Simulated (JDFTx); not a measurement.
# CH₂O: solvation calculation

- system: CH₂O (4 atoms in the cell)
- method: Kohn-Sham DFT of a periodic cell, PBE, PseudoDojo-SR-PBE-0.5-standard, no spin polarisation (JDFTx 1.7.0 (patched build))

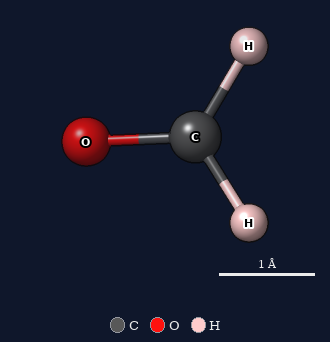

**Figure 1.** The structure as given in the input (ball-and-stick view of the molecule without its box, seen at a tilt). An atom can appear more than once, as a periodic image.

Input
```
include H2CO.lattice
coords-type Lattice
include H2CO.ionpos

ion-species pseudo/C.upf
ion-species pseudo/O.upf
ion-species pseudo/H.upf
elec-cutoff 42
elec-ex-corr gga-PBE
kpoint-folding 1 1 1
elec-n-bands 6
electronic-minimize nIterations 100 energyDiffThreshold 1e-06
fluid LinearPCM
pcm-variant CANDLE
fluid-solvent H2O
fluid-minimize nIterations 200 knormThreshold 1e-10
initial-state vacuum.$VAR
core-overlap-check none
forces-output-coords Cartesian

dump-name fluid.$VAR
dump End Ecomponents EigStats BandEigs Kpoints Forces
```

File H2CO.lattice
```
lattice \
   20.7869873709     0.0000000000     0.0000000000 \
    0.0000000000    20.7869873709     0.0000000000 \
    0.0000000000     0.0000000000    20.7869873709
```

File H2CO.ionpos
```
ion C      0.4942363600     0.5263545500     0.5023000000 1
ion O      0.5574000000     0.5760454500     0.5754454500 1
ion H      0.4449636400     0.5774363600     0.4307363600 1
ion H      0.4813727300     0.4263818200     0.5019181800 1
```

Machine: 1 thread of Arm Neoverse V2, 24 GiB of memory available, shared host.

Run as:
```bash
jdftx -c 1 -i fluid.in -o fluid.out
```

Log
```
*************** JDFTx 1.7.0 (patched build) ***************

Input parsed successfully to the following command list (including defaults):
[... the input with its defaults ...]

---------- Setting up symmetries ----------

Found 48 point-group symmetries of the bravais lattice
Found 1 space-group symmetries with basis
Applied RMS atom displacement 0 bohrs to make symmetries exact.

---------- Initializing the Grid ----------
R =
[       20.787            0            0  ]
[            0       20.787            0  ]
[            0            0       20.787  ]
unit cell volume = 8982.03
G =
[   0.302265          0          0  ]
[          0   0.302265          0  ]
[          0          0   0.302265  ]
Minimum fftbox size, Smin = [  124  124  124  ]
Chosen fftbox size, S = [  126  126  126  ]

---------- Exchange Correlation functional ----------
Initalized PBE GGA exchange.
Initalized PBE GGA correlation.

---------- Setting up pseudopotentials ----------
Width of ionic core gaussian charges (only for fluid interactions / plotting) set to 0.274221

Reading pseudopotential file 'pseudo/C.upf':
  'C' pseudopotential, 'PBE' functional
  Generated using ONCVPSP code by D. R. Hamann
  4 valence electrons, 2 orbitals, 4 projectors, 1001 radial grid points, with lMax = 1
    2S    l: 0   occupation:  2.0   eigenvalue: -0.505335
    2P    l: 1   occupation:  2.0   eigenvalue: -0.194238
  Core radius for overlap checks: 1.21 bohrs.

Reading pseudopotential file 'pseudo/O.upf':
  'O' pseudopotential, 'PBE' functional
  Generated using ONCVPSP code by D. R. Hamann
  6 valence electrons, 2 orbitals, 5 projectors, 936 radial grid points, with lMax = 2
    2S    l: 0   occupation:  2.0   eigenvalue: -0.880572
    2P    l: 1   occupation:  4.0   eigenvalue: -0.331869
  Core radius for overlap checks: 1.39 bohrs.

Reading pseudopotential file 'pseudo/H.upf':
  'H' pseudopotential, 'PBE' functional
  Generated using ONCVPSP code by D. R. Hamann
  1 valence electrons, 1 orbitals, 3 projectors, 1001 radial grid points, with lMax = 1
    1S    l: 0   occupation:  1.0   eigenvalue: -0.238602
  Core radius for overlap checks: 0.96 bohrs.

Initialized 3 species with 4 total atoms.

Folded 1 k-points by 1x1x1 to 1 k-points.

---------- Setting up k-points, bands, fillings ----------
No reducable k-points.
Computing the number of bands and number of electrons
Calculating initial fillings.
nElectrons:  12.000000   nBands: 6   nStates: 1

----- Setting up reduced wavefunction bases (one per k-point) -----
average nbasis = 116681.000 , ideal nbasis = 116773.041

Initializing DFT-D2 calculator for fluid / solvation:
	 C:  C6:   30.35 Eh-a0^6  R0: 2.744 a0
	 O:  C6:   12.14 Eh-a0^6  R0: 2.536 a0
	 H:  C6:    2.43 Eh-a0^6  R0: 1.892 a0

---------- Setting up ewald sum ----------
Optimum gaussian width for ewald sums = 6.582006 bohr.
Real space sum over 1331 unit cells with max indices [  5  5  5  ]
Reciprocal space sum over 2197 terms with max indices [  6  6  6  ]

---------- Allocating electronic variables ----------
Reading eigenvalues from 'vacuum.eigenvals'.
Initializing wave functions:  reading from 'vacuum.wfns'
----- createFluidSolver() ----- (Fluid-side solver setup)
   Initializing fluid molecule 'H2O'
     Initializing site 'O'
       Electron density: proportional to exp(-r/0.36935)*erfc((r-0.51523)/0.36823) with norm 6.826
       Charge density: gaussian nuclear width 0.478731 with net site charge 0.826
       Polarizability: cuspless exponential with width 0.32 and norm 3.73
       Hard sphere radius: 2.57003 bohrs
       Positions in reference frame:
         [ +0.000000 +0.000000 +0.000000 ]
     Initializing site 'H'
       Electron density: proportional to exp(-r/0.34641)*erfc((r-0)/0.390882) with norm 0.587
       Charge density: gaussian nuclear width 0.377945 with net site charge -0.413
       Polarizability: cuspless exponential with width 0.39 and norm 3.3
       Positions in reference frame:
         [ +0.000000 -1.441945 +1.122523 ]
         [ +0.000000 +1.441945 +1.122523 ]
     Net charge: 0   dipole magnitude: 0.927204
     Initializing spherical shell mfKernel with radius 2.61727 Bohr
     deltaS corrections:
       site 'O': -7.54299
       site 'H': -6.83917

Correction to mu due to finite nuclear width = -0.000631229
   Cavity determined by nc: 0.00142 and sigma: 0.707107
   Nonlocal vdW cavity from gaussian model electron density with norm = 8 and sigma = 0.993594 bohr
   Charge asymmetry in cavity with sensitivity pCavity = 36.5 e-bohr/Eh
   Electrostatic cavity expanded by eta = 1.46 bohrs
   Weighted density cavitation model constrained by Nbulk: 0.0049383 bohr^-3, Pvap: 3.14029 kPa, Rvdw: 2.61727 bohr and sigmaBulk: 4.62e-05 Eh/bohr^2 at T: 298 K.
   Weighted density dispersion model using vdW pair potentials with single solvent site with sqrtC6eff: 0.77 SI.

-------- Electronic minimization -----------
	Linear fluid (dielectric constant: 78.4) occupying 0.904823 of unit cell:	Completed after 7 iterations at
ElecMinimize: Iter:   0  Etot: -22.884127329216732  |grad|_K:  4.082e-05  alpha:  1.000e+00
	Linear fluid (dielectric constant: 78.4) occupying 0.905993 of unit cell:	Completed after 4 iterations at
	Linear fluid (dielectric constant: 78.4) occupying 0.906201 of unit cell:	Completed after 2 iterations at
ElecMinimize: Iter:   1  Etot: -22.885488005665128  |grad|_K:  2.982e-05  alpha:  1.167e+00  linmin: -9.113e-03
	Linear fluid (dielectric constant: 78.4) occupying 0.907152 of unit cell:	Completed after 3 iterations at
	Linear fluid (dielectric constant: 78.4) occupying 0.906785 of unit cell:	Completed after 2 iterations at
ElecMinimize: Iter:   2  Etot: -22.885938365579623  |grad|_K:  1.948e-05  alpha:  7.206e-01  linmin:  2.768e-03
	Linear fluid (dielectric constant: 78.4) occupying 0.907044 of unit cell:	Completed after 2 iterations at
	Linear fluid (dielectric constant: 78.4) occupying 0.906990 of unit cell:	Completed after 0 iterations at
ElecMinimize: Iter:   3  Etot: -22.886088750645275  |grad|_K:  1.252e-05  alpha:  5.675e-01  linmin:  4.917e-03
	Linear fluid (dielectric constant: 78.4) occupying 0.907059 of unit cell:	Completed after 1 iterations at
	Linear fluid (dielectric constant: 78.4) occupying 0.907067 of unit cell:	Completed after 0 iterations at
ElecMinimize: Iter:   4  Etot: -22.886158169069855  |grad|_K:  6.937e-06  alpha:  6.336e-01  linmin: -1.919e-02
	Linear fluid (dielectric constant: 78.4) occupying 0.907081 of unit cell:	Completed after 0 iterations at
	Linear fluid (dielectric constant: 78.4) occupying 0.907082 of unit cell:	Completed after 0 iterations at
ElecMinimize: Iter:   5  Etot: -22.886183086696086  |grad|_K:  4.936e-06  alpha:  7.271e-01  linmin:  2.979e-05
	Linear fluid (dielectric constant: 78.4) occupying 0.907088 of unit cell:	Completed after 1 iterations at
	Linear fluid (dielectric constant: 78.4) occupying 0.907086 of unit cell:	Completed after 0 iterations at
ElecMinimize: Iter:   6  Etot: -22.886186600418196  |grad|_K:  3.292e-06  alpha:  3.926e-01  linmin: -1.369e-01
	Linear fluid (dielectric constant: 78.4) occupying 0.907082 of unit cell:	Completed after 0 iterations at
	Linear fluid (dielectric constant: 78.4) occupying 0.907080 of unit cell:	Completed after 0 iterations at
ElecMinimize: Iter:   7  Etot: -22.886191344744194  |grad|_K:  3.029e-06  alpha:  5.473e-01  linmin: -1.062e-05
	Linear fluid (dielectric constant: 78.4) occupying 0.907072 of unit cell:	Completed after 1 iterations at
	Linear fluid (dielectric constant: 78.4) occupying 0.907077 of unit cell:	Completed after 0 iterations at
ElecMinimize: Iter:   8  Etot: -22.886191667730319  |grad|_K:  2.479e-06  alpha:  2.278e-01  linmin:  2.869e-02
	Linear fluid (dielectric constant: 78.4) occupying 0.907077 of unit cell:	Completed after 0 iterations at
	Linear fluid (dielectric constant: 78.4) occupying 0.907077 of unit cell:	Completed after 0 iterations at
ElecMinimize: Iter:   9  Etot: -22.886192637315240  |grad|_K:  1.956e-06  alpha:  2.374e-01  linmin:  2.768e-06
ElecMinimize: Converged (|Delta Etot|<1.000000e-06 for 2 iters).
Setting wave functions to eigenvectors of Hamiltonian
WARNING: the partial cores' own exchange and correlation, taken off the total, pulls at atoms by up to 1.0e-04 Eh/a0
   and adds 0.000 GPa to the pressure: cores overlap, or the grid is coarse for them. See exc-core.

# Ionic positions in lattice coordinates:
ion C   0.494236360000000   0.526354550000000   0.502300000000000 1
ion O   0.557400000000000   0.576045450000000   0.575445450000000 1
ion H   0.444963640000000   0.577436360000000   0.430736360000000 1
ion H   0.481372730000000   0.426381820000000   0.501918180000000 1

# Forces in Cartesian coordinates:
force C  -0.016947304147977  -0.013386613864992  -0.019607189191749 1
force O   0.015720731853887   0.012535925213120   0.018346410251541 1
force H  -0.000411337459049   0.001013110481318  -0.000697353704655 1
force H   0.000134029468573  -0.001187132791505   0.000358999837201 1

# Energy components:
   A_diel =       -0.0090361507551785
   Eewald =        8.1263940920950990
       EH =       26.8340515731650555
     Eloc =      -64.9502902358271399
      Enl =       -3.0169667258455517
      Exc =       -6.9647934359438084
 Exc_core =        0.8127628920768648
       KE =       16.2816853537194248
-------------------------------------
     Etot =      -22.8861926373152400

IonicMinimize: Iter:   0  Etot: -22.886192637315240  |grad|_K:  1.152e-02
IonicMinimize: None of the convergence criteria satisfied after 0 iterations.

#--- Lowdin population analysis ---
# oxidation-state C +0.226
# oxidation-state O -0.365
# oxidation-state H +0.190 +0.190

Dumping 'fluid.eigStats' ...
	eMin: -0.979926 at state 0 ( [ +0.000000 +0.000000 +0.000000 ] spin 0 )
	HOMO: -0.219986 at state 0 ( [ +0.000000 +0.000000 +0.000000 ] spin 0 )
	mu  : unavailable
	LUMO: unavailable
	eMax: -0.219986 at state 0 ( [ +0.000000 +0.000000 +0.000000 ] spin 0 )
	HOMO-LUMO gap: unavailable
	Optical gap  : unavailable
Done!
```

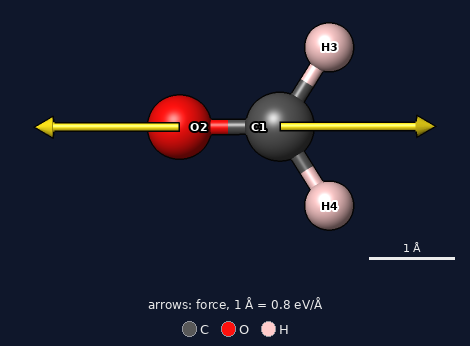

**Figure 2.** Forces on the atoms as yellow arrows (ball-and-stick view of the molecule without its box, seen on its broad side; atoms are numbered from 1 in the order of the input); the smallest are left out. The largest act on C1 (1.50 eV/Å); O2 (1.40 eV/Å). The geometry is not a stationary point of this energy.

Key numbers

- outcome: converged
- electrons treated: 12
- free energy: −622.7650 eV
- largest force (length of the vector): 1.500 eV/Å
- wall time: 78 s
- peak memory: 0.74 GiB

Remarks

Notes on the run: WARNING: the partial cores' own exchange and correlation, taken off the total, pulls at atoms by up to 1.0e-04 Eh/a0. Points of doubt noted for this run: forces on coarse density grid.
